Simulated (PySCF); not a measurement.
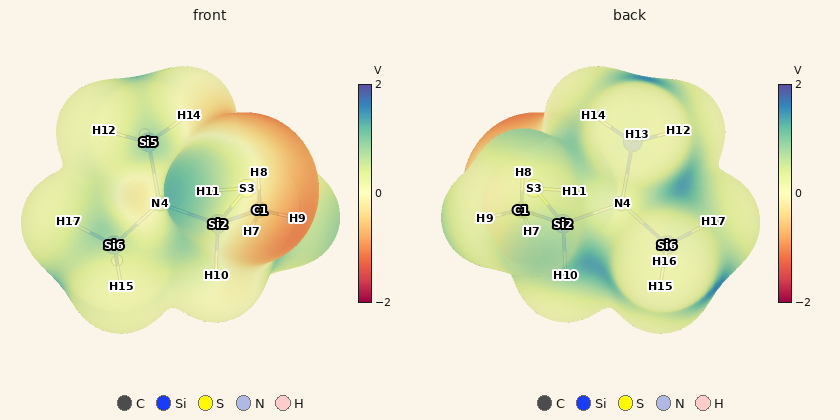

*CH11NSSi3. The molecular electrostatic potential painted on the density surface at 0.002 e/bohr³, seen from the front and from behind; the colour scale runs from red (negative) to blue (positive).*

Geometry: GFN2-xTB.

These are results of PBE0/pcSseg-1, SCF density, gas phase, non-relativistic in PySCF 2.14.0, not measurements.

Input file:

```
{"job": {"kind": "nmr", "xc": "PBE0", "basis": "pcSseg-1"}, "charge": 0, "multiplicity": 1}
C      1.889581    -0.202514    -1.390412
Si     0.764917    -0.929732    -0.056248
S      1.954848    -1.098807     1.734609
N     -0.627813     0.060674     0.277362
Si    -0.423667     1.719982     0.802923
Si    -2.205024    -0.464558    -0.255804
H      1.402669    -0.222007    -2.360208
H      2.147366     0.828695    -1.165228
H      2.813921    -0.766148    -1.467380
H      0.296779    -2.275757    -0.376922
H      0.941893    -1.253586     2.570219
H     -1.465371     1.977267     1.795681
H     -0.561076     2.613204    -0.351573
H      0.904688     1.846255     1.393761
H     -2.295272    -1.899765     0.004614
H     -2.352778    -0.195709    -1.689376
H     -3.192660     0.274536     0.524070
```

Launched as:

```sh
OMP_NUM_THREADS=1 python probes_run.py task.json out
```

Q: Where is the surface potential most negative and most positive?

A: The most negative region (about −1.0 V) lies over S3, the most positive (about +1.5 V) over Si5 and Si6.

Time and hardware: the PBE0/pcSseg-1 NMR shielding run behind this (17 atoms in its input) took 1.8 min of wall time on one thread of Intel Xeon at 2.5 GHz, with a peak memory of 0.89 GiB. The host was shared with other jobs, which can slow a run.
